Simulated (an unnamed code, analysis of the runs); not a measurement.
# A homologous series of junctions, from (SiH2)2 chain with methyl sulfide ends, between Au (111) faces with adatoms, part 3 of 4

How fast does the conductance fall as the molecule grows?

unnamed code; DFT PBE, plane waves, PAW; relaxation of a junction, electrodes held but for their tips (the session's first sound run).

So far, conductance (G₀): step 3 (transmission between the leads, 90 atoms, molecule …) 0.0515.

## (5) Relaxation of the scattering region, 93 atoms, molecule oligosilane 3, methyl sulfide ends, units 3

This step: DFT PBE, plane waves, PAW; relaxation of a junction, electrodes held but for their tips (unnamed code).

System of this step: (SiH2)3 chain with methyl sulfide ends, between Au (111) faces with adatoms. The cell holds 93 atoms: 74 Au, 2 S, 2 C, 3 Si and 12 H. Cell: a = 8.825 Å, b = 8.825 Å, c = 32.050 Å, α = 90.0°, β = 90.0°, γ = 60.0°. Electrodes: Au (111) 3x3 face with an adatom; the apex atoms were set 10.770 Å apart; the free molecule is CS[SiH2][SiH2][SiH2]SC. Regions: lower lead, 37 atoms (37 Au); bridge, 19 atoms (2 S, 2 C, 3 Si and 12 H); upper lead, 37 atoms (37 Au). The structure is stacked along c, and the current runs across the ab planes.

The bridge and the electrodes' tips relax, while 72 atoms stay at the lead's spacing, so that the ends still repeat as a lead.

The input, input.yaml:

```yaml
crystal:
  lattice:
    - [8.8246926292, 0.0, 0.0]
    - [4.4123463146, 7.6424079975, 0.0]
    - [0.0, 0.0, 32.0498969299]
  atoms:
    - { symbol: Au, position: [0.722222222, 0.722222222, 0.0] }
    - { symbol: Au, position: [0.722222222, 0.055555556, 0.0] }
    - { symbol: Au, position: [0.722222222, 0.388888889, 0.0] }
    - { symbol: Au, position: [0.055555556, 0.722222222, 0.0] }
    - { symbol: Au, position: [0.055555556, 0.055555556, 0.0] }
    - { symbol: Au, position: [0.055555556, 0.388888889, 0.0] }
    - { symbol: Au, position: [0.388888889, 0.722222222, 0.0] }
    - { symbol: Au, position: [0.388888889, 0.055555556, 0.0] }
    - { symbol: Au, position: [0.388888889, 0.388888889, 0.0] }
    - { symbol: Au, position: [0.833333333, 0.833333333, 0.074938685] }
    - { symbol: Au, position: [0.833333333, 0.166666667, 0.074938685] }
    - { symbol: Au, position: [0.833333333, 0.5, 0.074938685] }
    - { symbol: Au, position: [0.166666667, 0.833333333, 0.074938685] }
    - { symbol: Au, position: [0.166666667, 0.166666667, 0.074938685] }
    - { symbol: Au, position: [0.166666667, 0.5, 0.074938685] }
    - { symbol: Au, position: [0.5, 0.833333333, 0.074938685] }
    - { symbol: Au, position: [0.5, 0.166666667, 0.074938685] }
    - { symbol: Au, position: [0.5, 0.5, 0.074938685] }
    - { symbol: Au, position: [0.944444444, 0.944444444, 0.149877369] }
    - { symbol: Au, position: [0.944444444, 0.277777778, 0.149877369] }
    - { symbol: Au, position: [0.944444444, 0.611111111, 0.149877369] }
    - { symbol: Au, position: [0.277777778, 0.944444444, 0.149877369] }
    - { symbol: Au, position: [0.277777778, 0.277777778, 0.149877369] }
    - { symbol: Au, position: [0.277777778, 0.611111111, 0.149877369] }
    - { symbol: Au, position: [0.611111111, 0.944444444, 0.149877369] }
    - { symbol: Au, position: [0.611111111, 0.277777778, 0.149877369] }
    - { symbol: Au, position: [0.611111111, 0.611111111, 0.149877369] }
    - { symbol: Au, position: [0.055555556, 0.055555556, 0.224816054] }
    - { symbol: Au, position: [0.055555556, 0.388888889, 0.224816054] }
    - { symbol: Au, position: [0.055555556, 0.722222222, 0.224816054] }
[... 57 atom lines left out ...]
    - { symbol: Au, position: [0.944444444, 0.611111111, 0.925061315] }
    - { symbol: Au, position: [0.944444444, 0.944444444, 0.925061315] }
    - { symbol: Au, position: [0.944444444, 0.277777778, 0.925061315] }
    - { symbol: Au, position: [0.277777778, 0.611111111, 0.925061315] }
    - { symbol: Au, position: [0.277777778, 0.944444444, 0.925061315] }
    - { symbol: Au, position: [0.277777778, 0.277777778, 0.925061315] }
kpoints:
  mp_grid: { grid: [2, 2, 1] }
scf:
  occupations: { method: fermi_dirac, width: 0.1 }
hamiltonian:
  xc: pbe
relax:
  constraints:
    - { sites: [0, 1, 2, 3, 4, 5, 6, 7, 8, 9, 10, 11, 12, 13, 14, 15, 16, 17, 18, 19, 20, 21, 22, 23, 24, 25, 26, 27, 28, 29, 30, 31, 32, 33, 34, 35, 57, 58, 59, 60, 61, 62, 63, 64, 65, 66, 67, 68, 69, 70, 71, 72, 73, 74, 75, 76, 77, 78, 79, 80, 81, 82, 83, 84, 85, 86, 87, 88, 89, 90, 91, 92] }
  f_tol: 0.05
  max_steps: 35
```

Started as:

```
> dft run input.yaml --threads 16 --pin off --max-ram 61440MiB --backend cuda --events-out ev --progress --plain --runs-dir out --max-vram 78GiB
```

Numbers of over 12 decimals in the logs are rounded to 6 here.

Output:

```text
[...]
Crystal: 93 atoms, lattice volume = 2161.506 Å³
Basis set: ecut = 420 eV, 42305 PW (Γ), exchange–correlation on 120×120×432 points (8 copies of the dense FFT grid, shifted against one another)
Bands: 870, of which v1, the nominal top of the filled ones, is band 725 counted from 1 (724 counted from 0)
Symmetry: 1 space group operations
[...]
k-points: 4
[...]
- { symbol: H, position: [0.097588, 0.611926, 0.542323] }
    - { symbol: H, position: [0.177055, 0.471295, 0.587785] }
    - { symbol: H, position: [0.096216, 0.700425, 0.592991] }
    - { symbol: Au, position: [0.505718, 0.498409, 0.632142] }
    - { symbol: Au, position: [0.277778, 0.277777778, 0.700245261] }
[...]
- { symbol: Au, position: [0.944444, 0.277777778, 0.925061315] }
    - { symbol: Au, position: [0.277778, 0.611111111, 0.925061315] }
    - { symbol: Au, position: [0.277778, 0.944444, 0.925061315] }
    - { symbol: Au, position: [0.277778, 0.277777778, 0.925061315] }
[key lines of the parts left out:]
SCF converged after 7 iterations
```

Elapsed: 48 s, on 1 × NVIDIA GB200 with 16 threads of Arm Neoverse V2, shared host; peak memory 1.9 GiB; 2.4 min of CPU time.

Relaxation path (22 of 23):

```csv
step,energy less that of the first step (eV),largest force component (eV/Å)
1,0.0000,0.5114
2,-0.0177,0.9132
3,-0.1598,0.2178
4,-0.1803,0.0610
5,-0.1954,0.1521
6,-0.2074,0.2092
7,-0.2231,0.1557
8,-0.2369,0.1176
9,-0.2339,0.2922
10,-0.2467,0.0651
11,-0.2542,0.0677
13,-0.2807,0.1226
14,-0.2949,0.2154
15,-0.3074,0.2763
16,-0.3204,0.2798
17,-0.3294,0.2130
18,-0.3425,0.1837
19,-0.3536,0.1075
20,-0.3611,0.1535
21,-0.3640,0.1188
22,-0.3674,0.0671
23,-0.3685,0.0358
```

Relaxation step 9 was tried and not accepted.

The atoms that moved most (Å):

```csv
atom,dx,dy,dz,length
H50,-0.098,-2.823,-0.071,2.825
H51,-0.988,-2.297,0.025,2.501
Si41,-0.339,-2.247,-0.001,2.273
H52,-0.179,-2.106,-0.024,2.114
H53,-0.494,-1.361,0.999,1.759
H48,-0.048,-1.700,0.151,1.707
Si42,-0.174,-1.656,0.214,1.679
H49,-0.101,-1.382,-0.848,1.624
```

The largest force component on a free atom ends at 0.036 eV/Å, under the limit of 0.05. The apex atoms end 10.87 Å apart, and their nearest bridge atoms lie at 2.39 Å (Au–S) and 2.39 Å (Au–S).

## (6) Transmission, 93 atoms, molecule oligosilane 3, methyl sulfide ends, units 3

This step: DFT PBE, plane waves, PAW; transmission of a junction between electrodes (unnamed code).

The transmission is computed for this geometry in the same way.

Edit input.yaml of step 5 so:

```diff
@@ -44,3 +44,3 @@
 kpoints:
-  mp_grid: { grid: [2, 2, 1] }
+  mp_grid: { grid: [4, 4, 1] }
 scf:
@@ -49,6 +49,7 @@
   xc: pbe
-relax:
-  constraints:
-    - { sites: [0, 1, 2, 3, 4, 5, 6, 7, 8, 9, 10, 11, 12, 13, 14, 15, 16, 17, 18, 19, 20, 21, 22, 23, 24, 25, 26, 27, 28, 29, 30, 31, 32, 33, 34, 35, 57, 58, 59, 60, 61, 62, 63, 64, 65, 66, 67, 68, 69, 70, 71, 72, 73, 74, 75, 76, 77, 78, 79, 80, 81, 82, 83, 84, 85, 86, 87, 88, 89, 90, 91, 92] }
-  f_tol: 0.05
-  max_steps: 35
+output:
+  transmission: { leads: [[84, 0]], e_range: [-0.7, 0.7], de: 0.035, kmesh: [4, 4] }
+  dos: { projected: true, e_range: [-5, 4] }
+  write_potential: true
+  write_density: true
+  volumetric_format: npy
```

Atom lines that are left out differ too.

Output:

```text
[...]
Crystal: 93 atoms, lattice volume = 2161.506 Å³
Basis set: ecut = 420 eV, 42305 PW (Γ)
Bands: 870, of which v1, the nominal top of the filled ones, is band 725 counted from 1 (724 counted from 0)
Symmetry: 1 space group operations
[...]
k-points: 10 of 16 (time reversal used)
[...]
transmission: 153 of 490 steps passed
[...]
SCF converged after 9 iterations
[...]
--- Transmission ---
  basis      : 595 plane waves across, 49 finite elements along
  points     : 10, standing for a mesh of 4 x 4
  on the GPU : 10 of these points
[...]
filled         : 0.3 meV under the level at which it is neutral
    channels       : 7.687500e0 a spin
[...]
junction   : crystal 0 to crystal 0, -0.50 to 29.15 Å
    transmission   : 1.048573e-2 a spin
[...]
resistance     : 8.1945e-1 Ω µm² beyond half of each lead's own
```

The job ended after 3.2 min (1 × NVIDIA GB200 with 16 threads; peak memory 18 GiB; 24 min of CPU time).

The conductance is 0.0106 G₀. The conductance is 0.21 times that of the last run that gave one. This chain holds gauche bonds, so it is not the stretched conformer. The lead's Hamiltonian steps by 23.1 meV, which the program lets pass, though it counts in the error estimate. The largest term of the program's error estimate is 54 %, from the k-mesh.

## (7) Landauer integrals, 93 atoms

This step: Landauer integrals over the computed T(E), interpolated linearly between its energies (analysis of the runs above).

The thermopower is -15.2 μV/K. The Lorenz ratio is 1.04, where the Wiedemann-Franz law gives 1. These values rest on a semilocal level alignment and on the mesh across the current. Moving the level by up to 0.1 eV either way gives -26 to -11 μV/K.

## (8) Relaxation of the scattering region, 96 atoms, molecule oligosilane 4, methyl sulfide ends, units 4

This step: DFT PBE, plane waves, PAW; relaxation of a junction, electrodes held but for their tips (unnamed code).

System of this step: (SiH2)4 chain with methyl sulfide ends, between Au (111) faces with adatoms. The cell holds 96 atoms: 74 Au, 2 S, 2 C, 4 Si and 14 H. Cell: a = 8.825 Å, b = 8.825 Å, c = 34.190 Å, α = 90.0°, β = 90.0°, γ = 60.0°. Electrodes: Au (111) 3x3 face with an adatom; the apex atoms were set 12.911 Å apart; the free molecule is CS[SiH2][SiH2][SiH2][SiH2]SC. Regions: lower lead, 37 atoms (37 Au); bridge, 22 atoms (2 S, 2 C, 4 Si and 14 H); upper lead, 37 atoms (37 Au). The structure is stacked along c, and the current runs across the ab planes.

The bridge and the electrodes' tips relax, while 72 atoms stay at the lead's spacing, so that the ends still repeat as a lead.

The input, input.yaml:

```yaml
crystal:
  lattice:
    - [8.8246926292, 0.0, 0.0]
    - [4.4123463146, 7.6424079975, 0.0]
    - [0.0, 0.0, 34.1903664956]
  atoms:
    - { symbol: Au, position: [0.722222222, 0.722222222, 0.0] }
    - { symbol: Au, position: [0.722222222, 0.055555556, 0.0] }
    - { symbol: Au, position: [0.722222222, 0.388888889, 0.0] }
    - { symbol: Au, position: [0.055555556, 0.722222222, 0.0] }
    - { symbol: Au, position: [0.055555556, 0.055555556, 0.0] }
    - { symbol: Au, position: [0.055555556, 0.388888889, 0.0] }
    - { symbol: Au, position: [0.388888889, 0.722222222, 0.0] }
    - { symbol: Au, position: [0.388888889, 0.055555556, 0.0] }
    - { symbol: Au, position: [0.388888889, 0.388888889, 0.0] }
    - { symbol: Au, position: [0.833333333, 0.833333333, 0.070247188] }
    - { symbol: Au, position: [0.833333333, 0.166666667, 0.070247188] }
    - { symbol: Au, position: [0.833333333, 0.5, 0.070247188] }
    - { symbol: Au, position: [0.166666667, 0.833333333, 0.070247188] }
    - { symbol: Au, position: [0.166666667, 0.166666667, 0.070247188] }
    - { symbol: Au, position: [0.166666667, 0.5, 0.070247188] }
    - { symbol: Au, position: [0.5, 0.833333333, 0.070247188] }
    - { symbol: Au, position: [0.5, 0.166666667, 0.070247188] }
    - { symbol: Au, position: [0.5, 0.5, 0.070247188] }
    - { symbol: Au, position: [0.944444444, 0.944444444, 0.140494377] }
    - { symbol: Au, position: [0.944444444, 0.277777778, 0.140494377] }
    - { symbol: Au, position: [0.944444444, 0.611111111, 0.140494377] }
    - { symbol: Au, position: [0.277777778, 0.944444444, 0.140494377] }
    - { symbol: Au, position: [0.277777778, 0.277777778, 0.140494377] }
    - { symbol: Au, position: [0.277777778, 0.611111111, 0.140494377] }
    - { symbol: Au, position: [0.611111111, 0.944444444, 0.140494377] }
    - { symbol: Au, position: [0.611111111, 0.277777778, 0.140494377] }
    - { symbol: Au, position: [0.611111111, 0.611111111, 0.140494377] }
    - { symbol: Au, position: [0.055555556, 0.055555556, 0.210741565] }
    - { symbol: Au, position: [0.055555556, 0.388888889, 0.210741565] }
    - { symbol: Au, position: [0.055555556, 0.722222222, 0.210741565] }
[... 60 atom lines left out ...]
    - { symbol: Au, position: [0.944444444, 0.611111111, 0.929752812] }
    - { symbol: Au, position: [0.944444444, 0.944444444, 0.929752812] }
    - { symbol: Au, position: [0.944444444, 0.277777778, 0.929752812] }
    - { symbol: Au, position: [0.277777778, 0.611111111, 0.929752812] }
    - { symbol: Au, position: [0.277777778, 0.944444444, 0.929752812] }
    - { symbol: Au, position: [0.277777778, 0.277777778, 0.929752812] }
kpoints:
  mp_grid: { grid: [2, 2, 1] }
scf:
  occupations: { method: fermi_dirac, width: 0.1 }
hamiltonian:
  xc: pbe
relax:
  constraints:
    - { sites: [0, 1, 2, 3, 4, 5, 6, 7, 8, 9, 10, 11, 12, 13, 14, 15, 16, 17, 18, 19, 20, 21, 22, 23, 24, 25, 26, 27, 28, 29, 30, 31, 32, 33, 34, 35, 60, 61, 62, 63, 64, 65, 66, 67, 68, 69, 70, 71, 72, 73, 74, 75, 76, 77, 78, 79, 80, 81, 82, 83, 84, 85, 86, 87, 88, 89, 90, 91, 92, 93, 94, 95] }
  f_tol: 0.05
  max_steps: 35
```

Output:

```text
Warning: at least one further symmetry operation maps every atom of the structure, as the run holds it, onto an atom to within 2.85e-5 (fractional), and is not used: no operation is sought that the atoms, as the run holds them, miss by more than 2.00e-5, twice crystal.symmetry.tolerance (1.0e-5). The run uses 1 unitary operations. The run imposes no operation that its atoms and lattice do not hold. Figures that only  [...]
[...]
Crystal: 96 atoms, lattice volume = 2305.863 Å³
[...]
- { symbol: Au, position: [0.499473, 0.499459, 0.655851] }
    - { symbol: Au, position: [0.277778, 0.277777778, 0.719011246] }
    - { symbol: Au, position: [0.277778, 0.611111111, 0.719011246] }
    - { symbol: Au, position: [0.277778, 0.944444, 0.719011246] }
    - { symbol: Au, position: [0.611111111, 0.277777778, 0.719011246] }
[...]
- { symbol: Au, position: [0.944444, 0.277777778, 0.929752812] }
    - { symbol: Au, position: [0.277778, 0.611111111, 0.929752812] }
    - { symbol: Au, position: [0.277778, 0.944444, 0.929752812] }
    - { symbol: Au, position: [0.277778, 0.277777778, 0.929752812] }
[key lines of the parts left out:]
SCF converged after 7 iterations
```

Elapsed: 10 s, on 1 × NVIDIA GB200 with 16 threads; peak memory 2 GiB; 33 s of CPU time.

The steps of the relaxation:

```csv
step,energy less that of the first step (eV),largest force component (eV/Å)
1,0.0000,0.5730
2,-0.0195,0.9043
3,-0.1605,0.2122
4,-0.1698,0.1332
5,-0.1760,0.0192
```

The atoms that moved most (Å):

```csv
atom,dx,dy,dz,length
H57,-0.103,-0.032,0.191,0.219
H46,0.103,0.032,-0.191,0.219
H58,0.008,0.109,0.151,0.187
H47,-0.008,-0.109,-0.151,0.187
H50,0.038,0.055,-0.119,0.136
H56,-0.038,-0.055,0.119,0.136
H54,0.004,-0.022,0.123,0.125
H52,-0.004,0.022,-0.123,0.125
```

The largest force component on a free atom ends at 0.019 eV/Å, under the limit of 0.05. The apex atoms end 13.06 Å apart, and their nearest bridge atoms lie at 2.38 Å (Au–S) and 2.38 Å (Au–S).

## (9) Transmission between the leads, 96 atoms, molecule oligosilane 4, methyl sulfide ends, units 4

This step: DFT PBE, plane waves, PAW; transmission of a junction between electrodes (unnamed code).

The transmission is computed for this geometry in the same way.

Edit input.yaml of step 8 so:

```diff
@@ -44,3 +44,3 @@
 kpoints:
-  mp_grid: { grid: [2, 2, 1] }
+  mp_grid: { grid: [4, 4, 1] }
 scf:
@@ -49,6 +49,7 @@
   xc: pbe
-relax:
-  constraints:
-    - { sites: [0, 1, 2, 3, 4, 5, 6, 7, 8, 9, 10, 11, 12, 13, 14, 15, 16, 17, 18, 19, 20, 21, 22, 23, 24, 25, 26, 27, 28, 29, 30, 31, 32, 33, 34, 35, 60, 61, 62, 63, 64, 65, 66, 67, 68, 69, 70, 71, 72, 73, 74, 75, 76, 77, 78, 79, 80, 81, 82, 83, 84, 85, 86, 87, 88, 89, 90, 91, 92, 93, 94, 95] }
-  f_tol: 0.05
-  max_steps: 35
+output:
+  transmission: { leads: [[87, 0]], e_range: [-0.7, 0.7], de: 0.035, kmesh: [4, 4] }
+  dos: { projected: true, e_range: [-5, 4] }
+  write_potential: true
+  write_density: true
+  volumetric_format: npy
```

Atom lines that are left out differ too.

Output:

```text
[...]
Crystal: 96 atoms, lattice volume = 2305.863 Å³
Basis set: ecut = 420 eV, 44977 PW (Γ)
Bands: 874, of which v1, the nominal top of the filled ones, is band 728 counted from 1 (727 counted from 0)
Symmetry: 1 space group operations
[...]
k-points: 10 of 16 (time reversal used)
[...]
SCF converged after 9 iterations
[...]
--- Transmission ---
  basis      : 595 plane waves across, 52 finite elements along
  points     : 10, standing for a mesh of 4 x 4
  on the GPU : 10 of these points
[...]
filled         : 0.3 meV under the level at which it is neutral
    channels       : 7.687500e0 a spin
[...]
junction   : crystal 0 to crystal 0, -0.50 to 31.29 Å
    transmission   : 1.198763e-2 a spin
[...]
resistance     : 7.1692e-1 Ω µm² beyond half of each lead's own
```

Run time: 4.4 min. Hardware: 1 × NVIDIA GB200 with 16 threads; peak memory 19 GiB.

The transmission, one spin by energy, zero at the Fermi level:

```csv
energy (eV),"transmission, one spin"
-0.700,0.00667
-0.595,0.00827
-0.490,0.0135
-0.385,0.00853
-0.315,0.00824
-0.210,0.00906
-0.105,0.0103
0.000,0.0120
0.105,0.0150
0.210,0.0300
0.315,0.0119
0.385,0.0114
0.490,0.0134
0.595,0.0169
0.700,0.0225
```

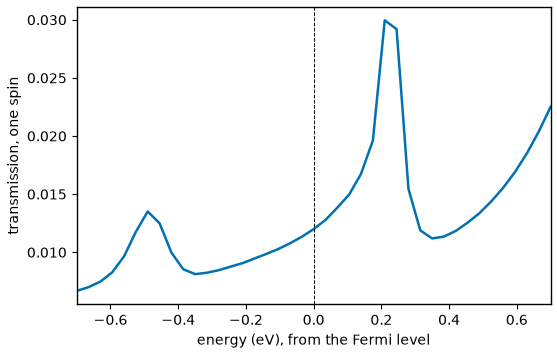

Transmission, one spin, plotted against energy.

The conductance is 0.0121 G₀. The conductance is 1.1 times that of the last run that gave one. The lead's Hamiltonian steps by 23.5 meV, which the program lets pass, though it counts in the error estimate. The largest term of the program's error estimate is 56 %, from the k-mesh.

## (10) Landauer integrals, 96 atoms

This step: Landauer integrals over the computed T(E), interpolated linearly between its energies (analysis of the runs above).

T(E) held rigid; rough near sharp steps of T(E). The conductance at 300 K by shift of the leads' level:

```csv
shift of the leads' level (eV),conductance at 300 K (G₀)
-0.350,0.00861
-0.300,0.00848
-0.250,0.00877
-0.200,0.00922
-0.150,0.00977
-0.100,0.0104
-0.050,0.0112
0.000,0.0121
0.050,0.0135
0.100,0.0154
0.150,0.0189
0.200,0.0234
0.250,0.0224
0.300,0.0160
0.350,0.0125
```

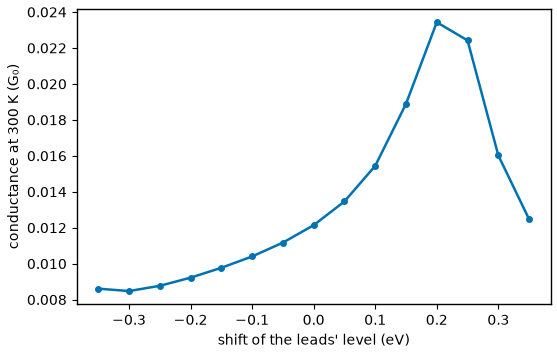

Conductance at 300 K, plotted against shift of the leads' level.

The thermopower is -13.9 μV/K. The Lorenz ratio is 1.04, where the Wiedemann-Franz law gives 1. These values rest on a semilocal level alignment and on the mesh across the current. Moving the level by up to 0.1 eV either way gives -25 to -9.9 μV/K.

(Continued in part 4 of 4.)

[Logs are printed without paths, hosts, clocks, repeated set-up lines and the standing remarks that a program may print on its own settings, such as how far it seeks lower states.]

[Hosts, paths, dates, database ids (printed as entryN), source tags and the programs' standing remarks are cut or masked in the printed files.]
